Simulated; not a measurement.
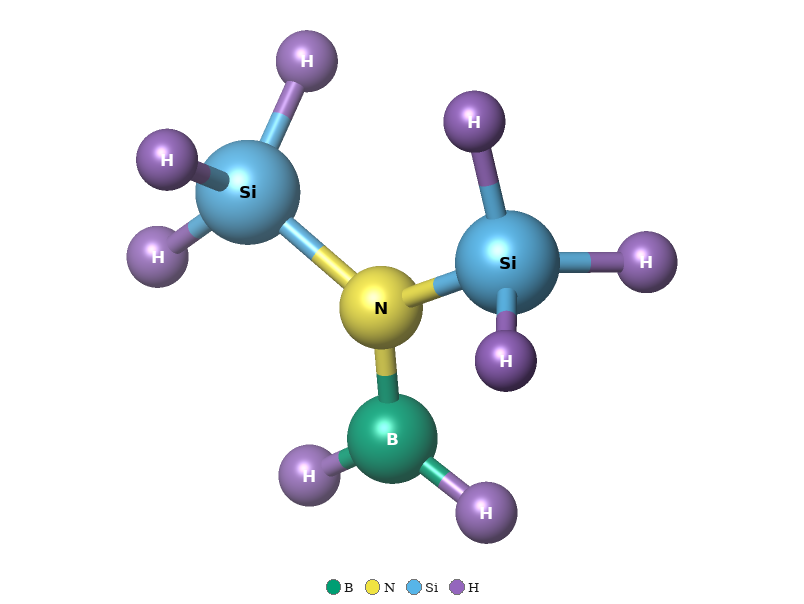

The structure as it stands in the input.

The calculation was set up as follows.

```yaml
crystal:
  periodic: [false, false, false]
  atoms:
    - {symbol: B, position_ang: [-0.968475, 0.987828, -0.915149]}
    - {symbol: N, position_ang: [-0.164670, 0.148671, -0.118964]}
    - {symbol: Si, position_ang: [-0.682100, -0.433396, 1.449716]}
    - {symbol: Si, position_ang: [1.404922, -0.305754, -0.761962]}
    - {symbol: H, position_ang: [-2.050372, 1.334903, -0.534958]}
    - {symbol: H, position_ang: [-0.552303, 1.351166, -1.983319]}
    - {symbol: H, position_ang: [0.279460, 0.008287, 2.493480]}
    - {symbol: H, position_ang: [-2.031380, 0.107281, 1.733477]}
    - {symbol: H, position_ang: [-0.712277, -1.919418, 1.451425]}
    - {symbol: H, position_ang: [2.242363, 0.897295, -0.987915]}
    - {symbol: H, position_ang: [1.249607, -1.049598, -2.035646]}
    - {symbol: H, position_ang: [2.062225, -1.182267, 0.243817]}
basis:
  gaussian: {orbitals: def2-SVP}
hamiltonian: {xc: {name: PBE}, dispersion: d3bj}
md: {timestep: 1 fs, n_steps: 30, ensemble: nvt_langevin, temperature: 700, initial_velocities: maxwell_boltzmann, friction: 0.01, seed: 199}
```

Command:

```sh
dft run in.yaml --threads 4 --pin off --events-out ev --progress --plain --max-ram 10444MiB
```

Output (its end):

```
mean field -18034.23599750 eV, -662.7459488640 hartree, gradient 9.8e-6 eV, S^2 0.000000; 1 other end points of the search recorded, 0 dependent functions left out
the calculation of the forces begins
reference -18034.23603851 eV, -662.7459503711 hartree; 24, 24 occupied and 80, 80 virtual orbitals, 1182 factors
md step    30: t =    30.00 fs  T =   432.9 K  F+E_penalty+E_count = -18034.51154179 eV  E_kin = 0.671554 eV  (28 SCF iters, 3 dispersion substeps)
Total energy: -18034.51158280 eV, -662.7560764369 hartree
Atom 0 at    -0.851048     0.995287    -0.904484 Å, force     0.646737     0.721216     0.753739 eV/Å
Atom 1 at    -0.100541     0.280903     0.073725 Å, force    -0.025578    -1.148154    -1.175960 eV/Å
Atom 2 at    -0.612028    -0.595215     1.574607 Å, force    -0.630121     0.429669    -1.569996 eV/Å
Atom 3 at     1.337684    -0.362501    -0.875663 Å, force     0.282534     1.210856     1.259801 eV/Å
Atom 4 at    -1.862948     1.575250    -0.628327 Å, force    -0.651332    -0.083530     0.042569 eV/Å
Atom 5 at    -0.300372     1.266825    -1.974135 Å, force    -0.150275    -0.270261     0.010857 eV/Å
Atom 6 at     0.347957    -0.180517     2.581996 Å, force     0.443601     0.081918     0.890230 eV/Å
Atom 7 at    -2.062672    -0.197904     1.886547 Å, force     0.564185    -0.261084     0.003092 eV/Å
Atom 8 at    -0.428452    -2.056341     1.205236 Å, force    -0.203254     0.135458     0.349978 eV/Å
Atom 9 at     2.210107     0.861379    -1.046606 Å, force    -0.083531    -0.191002    -0.393848 eV/Å
Atom 10 at     0.983610    -1.025159    -2.164308 Å, force    -0.000790    -0.209121     0.031180 eV/Å
Atom 11 at     2.174013    -1.166769     0.092524 Å, force    -0.192174    -0.415966    -0.201641 eV/Å
Dipole moment:     0.017452    -0.278295     0.154249 e Å
```

The run converged.

The run behind this (12 atoms in its input) took 51 s of wall time on 4 threads of Arm Neoverse N1. The host was shared, so the time is rough. The program was a development build.
